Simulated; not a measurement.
SiH₅O₃F: several calculations on one system

## 1. Relaxation

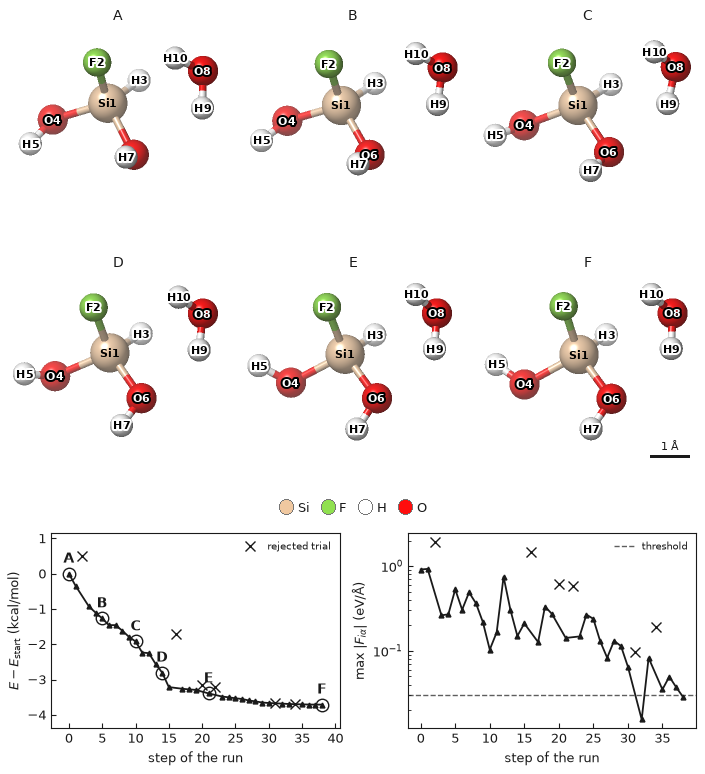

Frames of a relaxation of SiH5O3F, marked on the history of the run. The picture is a ball-and-stick view, seen at a tilt.

The run was meant to prepare an end point of a later path (reaction) calculation, from a guessed geometry; whether the relaxed structure still is that end point isn't judged here.

These are results of RKS B3LYP-D4/def2-SVP, not measurements. Set-up: no spin polarisation; force threshold 0.03 eV/Å; at most 50 steps.

**Describe the path.**

H7 moves most after the best rigid fit: 0.80 Å. Largest moves by element: H 0.80 Å, O 0.65 Å, Si 0.18 Å, F 0.15 Å. Some distances before and after: O8–H10 0.984 → 0.968 Å, Si1–F2 1.614 → 1.630 Å, Si1–O4 1.647 → 1.658 Å, Si1–O6 1.668 → 1.659 Å. Bond angles that change, for instance: H3–Si1–O4 105.8° → 112.7°, O4–Si1–O6 109.6° → 103.3°, F2–Si1–O6 105.5° → 110.4°. Among other motions, groups turn about Si1–O4 by about 130°, Si1–O6 by about 85°. After 32 accepted moves (38 points after the start) the energy has fallen by 3.71 kcal/mol. Largest force component: 0.91 eV/Å at the start, 0.029 eV/Å at the end. The line search rejected the trial steps at points 2, 16, 20, 22, 31, 34 of the run, counted from 0. The forces were under the threshold at step 32 (counted from 0), but the run went on from there. From step 0 to 5: H atoms move most (0.20 Å), energy −1.27 kcal/mol. From step 5 to 10: H7 moves most (0.23 Å), energy −0.65 kcal/mol. From step 10 to 14: H7 moves most (0.32 Å), energy −0.89 kcal/mol. From step 14 to 21: H5 moves most (0.27 Å), energy −0.59 kcal/mol. From step 21 to 38: H5 moves most (0.37 Å), energy −0.32 kcal/mol.

## 2. Relaxation

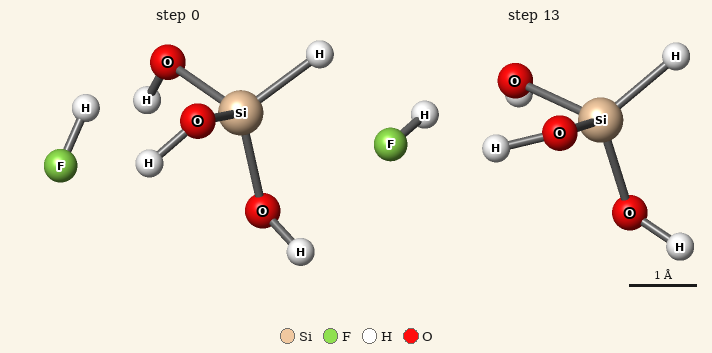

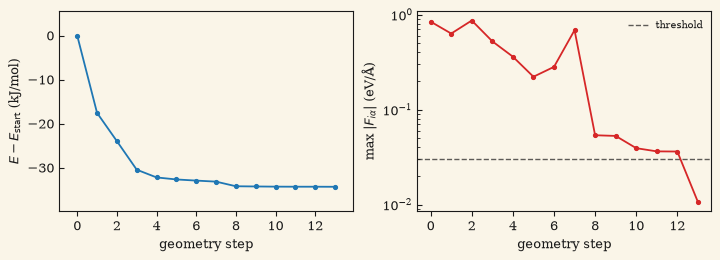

First and last geometry of a relaxation of SiH$_{5}$O$_{3}$F, with the history of the run. A ball-and-stick model, seen from a free direction.

The run was meant to prepare an end point of a later path (reaction) calculation, from a guessed geometry; whether the relaxed structure still is that end point isn't judged here.

Level of theory: RKS B3LYP-D4/def2-SVP. (no spin polarisation; force threshold 0.03 eV/Å; at most 50 steps)

Did the run converge, and what did it change?

It converged. The energy falls by 34.3 kJ/mol in 13 geometry steps. Largest force component: 0.85 eV/Å at the start, 0.011 eV/Å at the end. The F atom moves most after the best rigid fit: 0.60 Å. Largest moves by element: F 0.60 Å, H 0.41 Å, O 0.33 Å, Si 0.13 Å. Near-neighbour distances that change, for instance: O–Si 1.666 → 1.637 Å, O–Si 1.676 → 1.692 Å, H–O 0.964 → 0.977 Å. Bond angles that change, for instance: O–Si–O 110.3° → 106.0°, H–Si–O 108.5° → 112.5°, H–Si–O 104.7° → 108.0°. Among other motions, groups turn about O–Si by about 40°, O–Si by about 35°.

## 3. Path

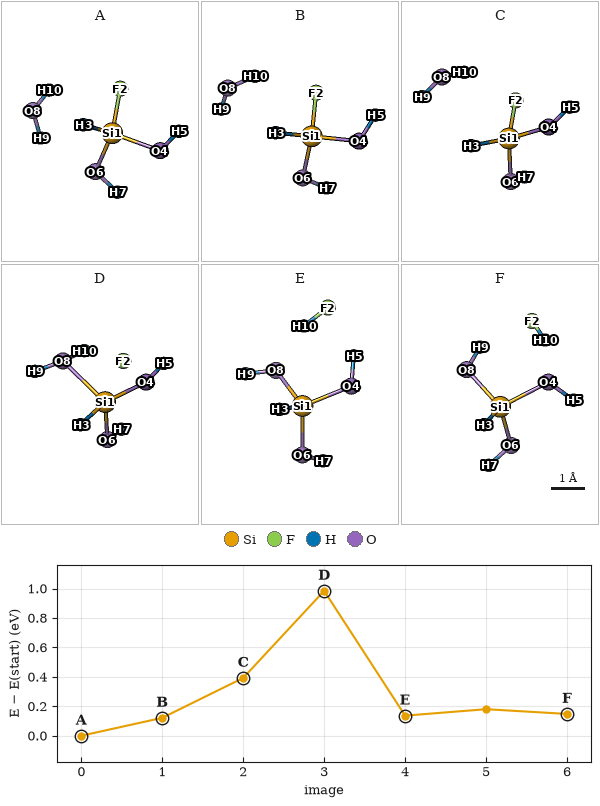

A search for the minimum-energy path of SiH5O3F by the nudged elastic band. Images are numbered from 0 (start) to 6 (end). Frames A to F are images 0, 1, 2, 3, 4, 6. The picture is a ball-and-stick view, seen from a free direction.

These are results of RKS B3LYP-D4/def2-SVP, not measurements. Settings: 5 movable images; climbing image; force threshold 0.05 eV/Å; iteration limit 60; starting path through a guess of the saddle point.

Q: Read off the barrier and say what moves.

A: The path has more than one stage, and so few images may leave a stage unresolved. Breaking: O8–H10 (0.97 → 1.09 at the top → 2.62 Å), Si1–F2 (1.63 → 2.05 at the top → 3.20 Å). Forming: F2–H10 (2.40 → 1.31 at the top → 0.95 Å), Si1–O8 (2.84 → 1.86 at the top → 1.64 Å). The energy climbs by 0.98 eV to image 3 and then falls by 0.84 eV, so the end point sits at +0.15 eV. The profile has 2 maxima (images 3, 5) with a dip at image 4 (+0.14 eV), so the process runs in steps. The band converged in 55 iterations. The largest component of the band force went from 92 to 0.037 eV/Å. The climbing image converged on the top of the path. Its vibrational analysis gives one imaginary mode (447i cm⁻¹), as a transition state must have.

Wall time of the runs: B3LYP-D4/def2-SVP relaxation (2 runs, 10 atoms), 33 to 86 s each; B3LYP-D4/def2-SVP vibrational analysis, 95 s; B3LYP-D4/def2-SVP path search (10 atoms), 9.5 min. They ran on 2 threads of Arm Neoverse V1. Launch command: `dft run input.yaml --threads 2 --pin off --max-ram 3072MiB --backend cpu --events-out ev --progress --plain --runs-dir out`. The times give a sense of scale, and aren't a controlled comparison. The hosts were shared, so the times are rough. The program was a development build.
